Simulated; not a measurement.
# CsW3: one candidate structure, part 3 of 4

Aim: relax CsW3 from this start, AlF3 type (R-3c, No. 167), and see where it ends.

DFT PBE, scalar-relativistic, plane waves, PAW. Earlier steps stand in the parts before.

### 4 Full relaxation (candidate A)

Contents of input.yaml:

```yaml
crystal:
  lattice:
    - [3.4824501449, 2.0105935286, 4.4028765886]
    - [-3.4824501449, 2.0105935286, 4.4028765886]
    - [0.0, -4.0211870572, 4.4028765886]
  atoms:
    - { symbol: Cs, position: [0.5, 0.5, 0.5] }
    - { symbol: Cs, position: [0.0, 0.0, 0.0] }
    - { symbol: W, position: [0.9525469725, 0.5474530275, 0.75] }
    - { symbol: W, position: [0.75, 0.9525469725, 0.5474530275] }
    - { symbol: W, position: [0.5474530275, 0.75, 0.9525469725] }
    - { symbol: W, position: [0.0474530275, 0.4525469725, 0.25] }
    - { symbol: W, position: [0.25, 0.0474530275, 0.4525469725] }
    - { symbol: W, position: [0.4525469725, 0.25, 0.0474530275] }
basis:
  ecutwfc: 420
kpoints:
  mp_grid: { grid: [6, 6, 6] }
hamiltonian:
  xc: pbe
scf:
  occupations: { method: gaussian, width: 0.1 }
output:
  forces: true
  stress: true
  eigenvalues: true
relax:
  adjacent_minimum: "off"
  f_tol: 0.01
  max_steps: 80
  cell: { stress_tol: 0.05 }
```

Started as:

```
$ dft run input.yaml --threads 1 --pin off --max-ram 2560MiB --backend cpu --events-out ev --progress --plain --runs-dir out
```

The log of the run:

```text
Warning: RAYON_NUM_THREADS=1 ignored (pool sized by the plan → 1); use --threads N
Engine: dft, aarch64-unknown-linux-gnu
Pseudopotentials: kind: paw
Pseudopotential: Cs, paw, valence charge 9, recommended cutoff 420 eV (normal), Cs.paw
Pseudopotential: W, paw, valence charge 14, recommended cutoff 420 eV (normal), W.paw
Functional definition: PBE
  parameter kappa = 0.804
  parameter beta = 0.06672455060314922
  exchange = pbe_x(kappa = kappa, mu = beta*pi^2/3)
  correlation = pbe_c(beta = beta)
Crystal: 8 atoms, lattice volume = 184.968 Å³
Basis set: ecut = 420 eV, 3603 PW (Γ), exchange–correlation on 80×80×80 points (8 copies of the dense FFT grid, shifted against one another)
Bands: 62, of which v1, the nominal top of the filled ones, is band 51 counted from 1 (50 counted from 0)
Symmetry: 12 space group operations
Space group: R-3c (ITA 167), of the structure as read, at distance tolerance 5.7e-5 Å
k-points: 32 of 216
Non-local potential: Cs, projectors of the file, l = 0: 3, l = 1: 2, l = 2: 2, l = 3: 2
Non-local potential: W, projectors of the file, l = 0: 3, l = 1: 2, l = 2: 2, l = 3: 1
PAW form: soft (Blöchl's): semilocal exchange-correlation on the pseudo side does not see the compensation charge
PAW one-centre angular grid: Cs, 194 points (default); XC on 64 Gauss nodes
PAW one-centre angular grid: W, 590 points (default); XC on 64 Gauss nodes
Initial density: superposition of atomic densities (neutral atoms: chi_scale 0, normalization atom), corrected by the library's trained network
Initial wavefunctions: pseudopotential atomic-orbital guess
Functional: x = pbe(κ = 0.804, μ = 0.2195149727645171), c = pbe(β = 0.06672455060314922)
SCF iter   1: F=—  HF=-73633.609296 eV  |F-HF|=—  |Δ(HF+E_count)|=         —  Δρ=5.07e-3  dr2=3.97e-2  ethr=1.77e-3  ⟨swp⟩=6.1  Hψ=8023  notcnv=0
preconditioner: auto → Kerker (q_TF=auto, 2.471 Å⁻¹)  [metal: Δε(μ)=0.020 eV  Ē_g=5.284 eV  σ=0.100 eV  W_gap=0.11  n_scr=50 (ndim 8)  ℏωp=19.3 eV  f_vac=0.000  D(μ)=5.15/eV (n_scr^D=32)]
SCF iter   2: F=—  HF=-73633.608348 eV  |F-HF|=—  |Δ(HF+E_count)|=   9.48e-4  Δρ=2.89e-3  dr2=1.68e-2  ethr=3.90e-5  ⟨swp⟩=1.2  Hψ=2314  notcnv=0
SCF iter   3: F=—  HF=-73633.607023 eV  |F-HF|=—  |Δ(HF+E_count)|=   1.32e-3  Δρ=5.33e-4  dr2=5.06e-4  ethr=1.65e-5  ⟨swp⟩=2.0  Hψ=2529  notcnv=0
SCF iter   4: F=—  HF=-73633.606977 eV  |F-HF|=—  |Δ(HF+E_count)|=   4.59e-5  Δρ=1.79e-4  dr2=1.01e-4  ethr=4.96e-7  ⟨swp⟩=2.8  Hψ=3821  notcnv=0
SCF iter   5: F=—  HF=-73633.606967 eV  |F-HF|=—  |Δ(HF+E_count)|=   1.02e-5  Δρ=4.29e-5  dr2=4.55e-6  ethr=9.87e-8  ⟨swp⟩=2.0  Hψ=2661  notcnv=0
SCF iter   6: F=—  HF=-73633.606942 eV  |F-HF|=—  |Δ(HF+E_count)|=   2.56e-5  Δρ=8.72e-6  dr2=1.93e-7  ethr=4.46e-9  ⟨swp⟩=2.0  Hψ=2622  notcnv=0
SCF iter   7: F=-73633.606942 eV  HF=-73633.606942 eV  |F-HF|=2.42e-9  |Δ(HF+E_count)|=   9.50e-9  Δρ=1.43e-6  dr2=5.92e-9  ethr=9.80e-11  ⟨swp⟩=9.5  Hψ=7692  notcnv=0
SCF 1 converged in 7 iterations: F = -73633.606942 eV  dr2 = 5.92e-9
relax step   1: F+E_penalty+E_count = -73633.60694160 eV  Δ(F+E_penalty+E_count) = +0.000e0 eV  max|allowed force component| = 1.830e-1 eV/Å  Δτ_max = 0.0000 Å  P = -0.177 GPa  Ω = 184.968 Å³  (7 SCF iters, dr2 threshold 1.00e-7 eV, accepted)
Crystal: 8 atoms, lattice volume = 181.418 Å³
Basis set: ecut = 420 eV, 3519 PW (Γ), exchange–correlation on 80×80×80 points (8 copies of the dense FFT grid, shifted against one another)
Initial density: handed on by an earlier stage of this run
Initial wavefunctions: those handed on with the density
iter 1 solved again at ethr=4.94e-6 eV; its pass at ethr=3.10e-3 eV (dr2=5.04e-3 eV) is discarded
SCF iter   1: F=—  HF=-73633.622250 eV  |F-HF|=—  |Δ(HF+E_count)|=         —  Δρ=1.83e-3  dr2=4.70e-3  ethr=4.94e-6  ⟨swp⟩=2.0  Hψ=10332  notcnv=0
preconditioner: auto → Kerker (q_TF=auto, 2.479 Å⁻¹)  [metal: Δε(μ)=0.015 eV  Ē_g=5.274 eV  σ=0.100 eV  W_gap=0.09  n_scr=50 (ndim 8)  ℏωp=19.5 eV  f_vac=0.000  D(μ)=5.40/eV (n_scr^D=50)]
SCF iter   2: F=—  HF=-73633.621358 eV  |F-HF|=—  |Δ(HF+E_count)|=   8.92e-4  Δρ=1.03e-3  dr2=1.64e-3  ethr=4.60e-6  ⟨swp⟩=1.0  Hψ=1984  notcnv=0
SCF iter   3: F=—  HF=-73633.620890 eV  |F-HF|=—  |Δ(HF+E_count)|=   4.69e-4  Δρ=1.30e-4  dr2=4.67e-5  ethr=1.61e-6  ⟨swp⟩=2.0  Hψ=2846  notcnv=0
SCF iter   4: F=—  HF=-73633.620845 eV  |F-HF|=—  |Δ(HF+E_count)|=   4.44e-5  Δρ=3.06e-5  dr2=1.63e-6  ethr=4.58e-8  ⟨swp⟩=2.0  Hψ=2851  notcnv=0
iter 5 did not close the SCF: its close was put off for the readings that it lacked (scf_convergence_deferred on its scf_iter line)
SCF iter   5: F=-73633.620845 eV  HF=-73633.620845 eV  |F-HF|=1.36e-8  |Δ(HF+E_count)|=   5.43e-8  Δρ=6.08e-6  dr2=7.97e-8  ethr=1.60e-9  ⟨swp⟩=2.0  Hψ=2819  notcnv=0
SCF iter   6: F=-73633.620845 eV  HF=-73633.620845 eV  |F-HF|=2.04e-10  |Δ(HF+E_count)|=   6.84e-9  Δρ=1.45e-6  dr2=3.82e-9  ethr=7.81e-11  ⟨swp⟩=2.3  Hψ=6028  notcnv=0
SCF 2 converged in 6 iterations: F = -73633.620845 eV  dr2 = 3.82e-9
relax step   2: F+E_penalty+E_count = -73633.62084529 eV  Δ(F+E_penalty+E_count) = -1.390e-2 eV  max|allowed force component| = 1.191e-1 eV/Å  Δτ_max = 0.0101 Å  P = +0.369 GPa  Ω = 181.418 Å³  energy of the carried Pulay correction = +6.838e-4 eV  (6 SCF iters, dr2 threshold 8.00e-7 eV, accepted)
Crystal: 8 atoms, lattice volume = 182.023 Å³
Basis set: ecut = 420 eV, 3525 PW (Γ), exchange–correlation on 80×80×80 points (8 copies of the dense FFT grid, shifted against one another)
iter 1 solved again at ethr=4.30e-6 eV; its pass at ethr=3.10e-3 eV (dr2=4.39e-3 eV) is discarded
SCF iter   1: F=—  HF=-73633.619606 eV  |F-HF|=—  |Δ(HF+E_count)|=         —  Δρ=1.40e-3  dr2=4.31e-3  ethr=4.30e-6  ⟨swp⟩=2.4  Hψ=8664  notcnv=0
preconditioner: auto → Kerker (q_TF=auto, 2.477 Å⁻¹)  [metal: Δε(μ)=0.017 eV  Ē_g=5.248 eV  σ=0.100 eV  W_gap=0.10  n_scr=50 (ndim 8)  ℏωp=19.5 eV  f_vac=0.000  D(μ)=5.64/eV (n_scr^D=50)]
SCF iter   2: F=—  HF=-73633.618921 eV  |F-HF|=—  |Δ(HF+E_count)|=   6.86e-4  Δρ=7.50e-4  dr2=1.27e-3  ethr=4.23e-6  ⟨swp⟩=1.2  Hψ=1995  notcnv=0
SCF iter   3: F=—  HF=-73633.618606 eV  |F-HF|=—  |Δ(HF+E_count)|=   3.15e-4  Δρ=9.05e-5  dr2=2.91e-5  ethr=1.25e-6  ⟨swp⟩=2.0  Hψ=2595  notcnv=0
SCF iter   4: F=—  HF=-73633.618572 eV  |F-HF|=—  |Δ(HF+E_count)|=   3.40e-5  Δρ=2.66e-5  dr2=1.08e-6  ethr=2.85e-8  ⟨swp⟩=2.0  Hψ=2601  notcnv=0
iter 5 did not close the SCF: its close was put off for the readings that it lacked (scf_convergence_deferred on its scf_iter line)
SCF iter   5: F=-73633.618572 eV  HF=-73633.618572 eV  |F-HF|=3.63e-8  |Δ(HF+E_count)|=   3.23e-8  Δρ=5.52e-6  dr2=9.97e-8  ethr=1.06e-9  ⟨swp⟩=2.7  Hψ=2914  notcnv=0
SCF iter   6: F=-73633.618572 eV  HF=-73633.618572 eV  |F-HF|=8.44e-10  |Δ(HF+E_count)|=   1.02e-8  Δρ=1.20e-6  dr2=2.08e-9  ethr=9.78e-11  ⟨swp⟩=2.2  Hψ=5132  notcnv=0
SCF 3 converged in 6 iterations: F = -73633.618572 eV  dr2 = 2.08e-9
relax step   3: F+E_penalty+E_count = -73633.61857194 eV  Δ(F+E_penalty+E_count) = +2.273e-3 eV  max|allowed force component| = 1.954e-1 eV/Å  Δτ_max = 0.0090 Å  P = -0.874 GPa  Ω = 182.023 Å³  energy of the carried Pulay correction = +5.665e-4 eV  (6 SCF iters, dr2 threshold 8.00e-7 eV, rejected (line search))
[... 10 lines left out ...]
relax step   4: F+E_penalty+E_count = -73633.62273542 eV  Δ(F+E_penalty+E_count) = -1.890e-3 eV  max|allowed force component| = 7.262e-3 eV/Å  Δτ_max = 0.0043 Å  P = -0.015 GPa  Ω = 181.418 Å³  energy of the carried Pulay correction = +6.839e-4 eV  (7 SCF iters, accepted)
[... 12 lines left out ...]
relax step   5: F+E_penalty+E_count = -73633.62290785 eV  Δ(F+E_penalty+E_count) = -1.724e-4 eV  max|allowed force component| = 1.130e-3 eV/Å  Δτ_max = 0.0012 Å  P = -0.013 GPa  Ω = 181.313 Å³  energy of the carried Pulay correction = +7.042e-4 eV  (6 SCF iters, dr2 threshold 2.44e-8 eV, accepted)
Initial wavefunctions: pseudopotential atomic-orbital guess (no wavefunctions were taken with the density)
iter 1 solved again at ethr=3.86e-7 eV; its pass at ethr=3.10e-3 eV (dr2=3.94e-4 eV) is discarded
SCF iter   1: F=—  HF=-73633.622256 eV  |F-HF|=—  |Δ(HF+E_count)|=         —  Δρ=3.88e-5  dr2=3.84e-7  ethr=3.86e-7  ⟨swp⟩=3.2  Hψ=12411  notcnv=0
eigensolver tolerance schedule: the retry pair's looser diagonalisation over-reported the residual by 1025.00 of it (diagonalisation noise at 0.15 of the residual, at the tolerance the schedule requests for it); recorded, not acted on — ethr = c·dr2/N_el stays at c = 1.0e-1
preconditioner: auto → Kerker (q_TF=auto, 2.479 Å⁻¹)  [metal: Δε(μ)=0.014 eV  Ē_g=5.272 eV  σ=0.100 eV  W_gap=0.08  n_scr=50 (ndim 8)  ℏωp=19.5 eV  f_vac=0.000  D(μ)=5.49/eV (n_scr^D=50)]
SCF iter   2: F=—  HF=-73633.622225 eV  |F-HF|=—  |Δ(HF+E_count)|=   3.08e-5  Δρ=1.98e-5  dr2=9.54e-8  ethr=3.77e-10  ⟨swp⟩=3.0  Hψ=4021  notcnv=0
SCF iter   3: F=—  HF=-73633.622225 eV  |F-HF|=—  |Δ(HF+E_count)|=   4.49e-8  Δρ=1.60e-6  dr2=9.34e-10  ethr=9.35e-11  ⟨swp⟩=2.8  Hψ=3614  notcnv=0
SCF iter   4: F=—  HF=-73633.622225 eV  |F-HF|=—  |Δ(HF+E_count)|=  3.93e-10  Δρ=2.64e-7  dr2=1.02e-10  ethr=1.00e-12  ⟨swp⟩=2.2  Hψ=3642  notcnv=0
iter 5 did not close the SCF: its close was put off for the readings that it lacked (scf_convergence_deferred on its scf_iter line)
SCF iter   5: F=-73633.622225 eV  HF=-73633.622225 eV  |F-HF|=1.46e-11  |Δ(HF+E_count)|=  1.46e-11  Δρ=2.39e-8  dr2=8.96e-13  ethr=1.00e-12  ⟨swp⟩=1.0  Hψ=1984  notcnv=0
iter 6 did not close the SCF: its close was put off for the readings that it lacked (scf_convergence_deferred on its scf_iter line)
SCF iter   6: F=-73633.622225 eV  HF=-73633.622225 eV  |F-HF|=2.91e-11  |Δ(HF+E_count)|=  4.37e-11  Δρ=6.21e-9  dr2=5.47e-14  ethr=1.00e-12  ⟨swp⟩=1.0  Hψ=1984  notcnv=0
iter 7 did not close the SCF: its close was put off for the readings that it lacked (scf_convergence_deferred on its scf_iter line)
SCF iter   7: F=-73633.622225 eV  HF=-73633.622225 eV  |F-HF|=4.37e-11  |Δ(HF+E_count)|=  2.91e-11  Δρ=1.36e-9  dr2=5.78e-15  ethr=1.00e-12  ⟨swp⟩=1.0  Hψ=1984  notcnv=0
iter 8 did not close the SCF: its close was put off for the readings that it lacked (scf_convergence_deferred on its scf_iter line)
SCF iter   8: F=-73633.622225 eV  HF=-73633.622225 eV  |F-HF|=1.46e-11  |Δ(HF+E_count)|=  4.37e-11  Δρ=3.28e-10  dr2=2.58e-16  ethr=1.00e-12  ⟨swp⟩=1.0  Hψ=1984  notcnv=0
SCF iter   9: F=-73633.622225 eV  HF=-73633.622225 eV  |F-HF|=1.46e-11  |Δ(HF+E_count)|=  1.46e-11  Δρ=1.51e-10  dr2=1.08e-16  ethr=1.00e-12  ⟨swp⟩=1.1  Hψ=4145  notcnv=0
SCF 6 converged in 9 iterations: F = -73633.622225 eV  dr2 = 1.08e-16
relax step   6: F+E_penalty+E_count = -73633.62222541 eV  Δ(F+E_penalty+E_count) = +6.824e-4 eV  max|allowed force component| = 1.048e-3 eV/Å  Δτ_max = 0.0000 Å  P = -0.014 GPa  Ω = 181.313 Å³  stress off target by 1.88e-2 GPa  SCF on the basis re-selected at this cell (its energy is not comparable with the rows above)  (9 SCF iters)
basis re-selected at this cell: Δ(F+E_penalty+E_count) = +6.824e-4 eV, ΔP = -0.001 GPa vs the last step (what re-selecting the basis moved, of the pressure what is left beyond the Pulay correction that the steps carried, after the strain that the cell walked since its last selection, with what the two solves' SCF thresholds leave and, on support functions, any second-order correction that the steps lacked; it is no measure of the basis error at this ecutwfc). This SCF's stress stands 1.88e-2 GPa from its target on what of the cell is left free (relax.cell.stress_tol is 5.00e-2 GPa) and its largest allowed force component is 1.05e-3 eV/Å (relax.f_tol is 1.00e-2 eV/Å): within both
SCF converged after 9 iterations
Free energy (F): -73633.622225 eV
Harris-Foulkes:  -73633.622225 eV  (|F-HF|=1.46e-11)
Internal energy: -73633.594759 eV  (E = F + TS)
E sigma→0 (E₀):  -73633.608492 eV
Entropy (-TS):   -0.027466 eV (-3.433 meV/atom)
Fermi energy:    15.072344 eV
--- Per-component energies (eV) ---
  E_band       = -994.561038
  E_kinetic    = 2974.394674
  E_local      = -6298.229464  (includes V_loc(G=0)·N_el)
  E_nonlocal   = 84.925238
  E_hartree    = 2355.688216
  E_xc         = -1939.803931
  E_vxc        = -1673.103604  (∫ρ·V_xc dr)
  E_paw        = -61511.866891  (= ΣΔE_a)
  E_vpaw       = -793.923942  (= ΣTr[D̂ρ^β])
  E_aug_tail   = -0.000372  (compensation charges beyond the density's cutoff)
  E_ewald      = -9298.702229
  E_smearing   = -0.027466  (= −TS)
  E_closure    = 0.000000  (closes the sum)
  Σ components = -73633.622225   (vs F -73633.622225, Δ=0.00e0)
--- Forces (eV/Å), atoms counted from 1 ---
  atom   1  Cs     0.00000000     0.00000000     0.00000000
  atom   2  Cs     0.00000000     0.00000000     0.00000000
  atom   3  W     -0.00104758     0.00000000     0.00000000
  atom   4  W      0.00052379    -0.00090723     0.00000000
  atom   5  W      0.00052379     0.00090723     0.00000000
  atom   6  W      0.00104758    -0.00000000    -0.00000000
  atom   7  W     -0.00052379     0.00090723    -0.00000000
  atom   8  W     -0.00052379    -0.00090723    -0.00000000
  max |Σ_I F_I| component: 1.16e-17 eV/Å
--- Stress (GPa, compression-positive) ---
       -0.018752       0.000000      -0.000000
        0.000000      -0.018752      -0.000000
       -0.000000      -0.000000      -0.003676
  P = ⅓ Tr σ = -0.0137 GPa (-0.137 kbar)
--- Band table (eV; the first three rows and the last of 32) ---
  k-point 0: bands = ["-58.7548", "-58.7364", "-58.5988", "-58.5988", "-58.5838", "-58.5838", "-23.8260", "-23.7985", "-23.2945", "-23.2945", "-23.2423", "-23.2423", "-23.1284", "-22.9739", "-22.9044", "-22.9044", "-22.7388", "-22.7388", "-22.5900", "-22.4347", "-22.3919", "-22.3919", "-22.3464", "-22.3464", "-6.8007", "-6.6928", "5.4105", "5.4105", "5.8535", "5.8844", "5.8844", "6.1660", "9.1599", "11.4224", "11.4224", "11.5442", "12.1830", "12.4023", "12.6570", "12.6570", "12.9220", "12.9843", "12.9843", "13.1180", "13.6943", "13.6943", "14.2525", "14.2525", "14.9684", "15.0193", "15.6129", "15.6129", "15.7440", "15.7865", "15.8214", "15.8214", "16.8355", "16.8355", "16.9321", "16.9321", "17.6570", "17.6570"]
  k-point 1: bands = ["-58.7536", "-58.7377", "-58.5981", "-58.5980", "-58.5845", "-58.5844", "-23.8244", "-23.8005", "-23.2949", "-23.2901", "-23.2467", "-23.2405", "-23.1144", "-22.9848", "-22.8997", "-22.8950", "-22.7508", "-22.7502", "-22.5766", "-22.4451", "-22.3912", "-22.3895", "-22.3481", "-22.3469", "-6.7902", "-6.6982", "5.4278", "5.4349", "5.7613", "5.8497", "5.8733", "6.1300", "9.5151", "11.2145", "11.5407", "11.5611", "12.0862", "12.3153", "12.4366", "12.7195", "12.7610", "13.1747", "13.1902", "13.3575", "13.7813", "13.8144", "14.0013", "14.3137", "14.6877", "15.0400", "15.2524", "15.3717", "15.7084", "15.9102", "16.2100", "16.3548", "16.3606", "16.6030", "16.9248", "17.3999", "17.5038", "17.6354"]
  k-point 2: bands = ["-58.7504", "-58.7412", "-58.5963", "-58.5962", "-58.5862", "-58.5860", "-23.8197", "-23.8059", "-23.2944", "-23.2867", "-23.2478", "-23.2382", "-23.0819", "-23.0105", "-22.8856", "-22.8766", "-22.7771", "-22.7758", "-22.5452", "-22.4718", "-22.3892", "-22.3867", "-22.3503", "-22.3482", "-6.7648", "-6.7133", "5.4463", "5.5077", "5.5533", "5.7542", "5.9253", "6.0741", "10.2455", "10.9918", "11.5488", "11.8556", "11.9048", "12.2042", "12.2700", "12.5689", "12.9299", "13.2873", "13.3591", "13.4134", "13.8337", "13.8842", "14.0366", "14.2169", "14.3541", "14.7551", "15.0443", "15.0719", "15.7600", "16.1157", "16.1762", "16.2663", "16.6157", "16.8110", "16.9325", "17.1268", "17.2440", "17.7079"]
  k-point 31: bands = ["-58.7455", "-58.7455", "-58.5913", "-58.5913", "-58.5913", "-58.5913", "-23.8141", "-23.8141", "-23.2528", "-23.2528", "-23.2528", "-23.2528", "-23.0399", "-23.0399", "-22.8362", "-22.8362", "-22.8362", "-22.8362", "-22.5259", "-22.5259", "-22.3710", "-22.3710", "-22.3710", "-22.3710", "-6.7249", "-6.7249", "5.5842", "5.5842", "5.5842", "5.5842", "5.8089", "5.8089", "11.2731", "11.2731", "11.7437", "11.7437", "12.5367", "12.5367", "12.5367", "12.5367", "13.1473", "13.1473", "13.1473", "13.1473", "13.1994", "13.1994", "14.1563", "14.1563", "14.1563", "14.1563", "14.2477", "14.2477", "16.3855", "16.3855", "16.4293", "16.4293", "16.4293", "16.4293", "17.2819", "17.2820", "17.2820", "17.2820"]
--- Relaxed structure (5 steps of the walk, 4 accepted, 1 SCFs on fresh bases) ---
  F+E_penalty+E_count = -73633.62222541 eV   max|allowed force component| = 1.048e-3 eV/Å   (the final SCF, on the basis selected at the relaxed cell)
  cell:  # Å, volume = 181.3135 Å³
    - [3.4699070642095005, 2.003351777584339, 4.347141907600266]
    - [-3.4699070642095005, 2.003351777584339, 4.347141907600266]
    - [-5.298942875574064e-18, -4.006703555168678, 4.347141907600266]
  atoms:
    - { symbol: Cs, position: [0.5, 0.5, 0.5] }
    - { symbol: Cs, position: [1.6609425813551486e-20, -3.0090546650058086e-20, 1.3481120836506542e-20] }
    - { symbol: W, position: [0.9547952746450287, 0.5452047253549716, 0.7500000000000001] }
    - { symbol: W, position: [0.7500000000000001, 0.9547952746450288, 0.5452047253549716] }
    - { symbol: W, position: [0.5452047253549714, 0.75, 0.9547952746450286] }
    - { symbol: W, position: [0.04520472535497136, 0.45479527464502867, 0.25] }
    - { symbol: W, position: [0.25, 0.04520472535497139, 0.45479527464502856] }
    - { symbol: W, position: [0.4547952746450286, 0.24999999999999997, 0.045204725354971415] }
```

Run time: 2.6 min. Hardware: 1 thread of Arm Neoverse V2, shared host; peak memory 0.58 GiB.

Relaxation path:

```
step  energy from step 1 (eV/cell)  largest force component (eV/Å)  pressure (GPa)  volume (Å³)
   1                        0.0000                          0.1830           -0.18       184.97
   2                       -0.0139                          0.1191            0.37       181.42
   3                       -0.0116                          0.1954           -0.87       182.02
   4                       -0.0158                          0.0073           -0.01       181.42
   5                       -0.0160                          0.0011           -0.01       181.31
   6                       -0.0153                          0.0010           -0.01       181.31
```

Step 1 is the start. Step 6 repeats the geometry before it on a plane-wave basis chosen anew for that cell, so its energy need not be comparable with the rows above. Step 3 was tried and not accepted.

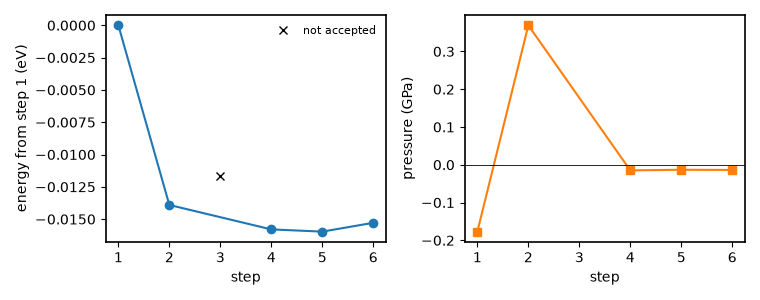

Energy and pressure along the relaxation.

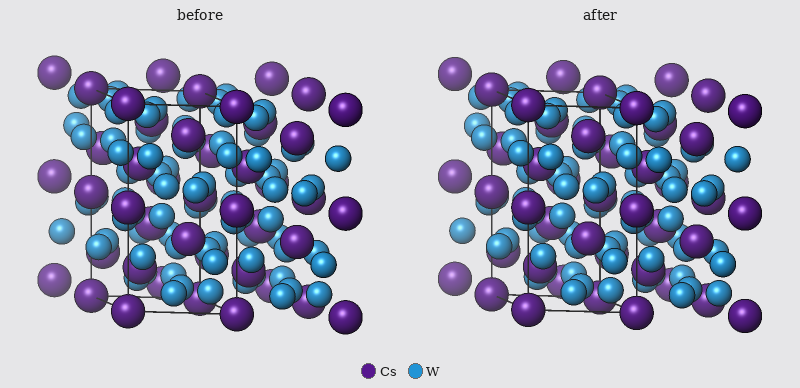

The structure before (left) and after (right) the relaxation, drawn at the same scale.

Lengths and angles in the start's conventional setting:

|  | before | after | change |
| --- | --- | --- | --- |
| a (Å) | 6.965 | 6.940 | -0.4 % |
| b (Å) | 6.965 | 6.940 | -0.4 % |
| c (Å) | 13.209 | 13.041 | -1.3 % |
| volume (Å³/atom) | 23.12 | 22.66 | -2.0 % |
| shortest distance (Å) | 2.443 | 2.462 | +0.7 % |
| space group (0.01 Å) | R-3c | R-3c | same |

Forces and stress were held to the start's 12 operations: a distortion of lower symmetry was not tested.

[end of part 3 of 4]
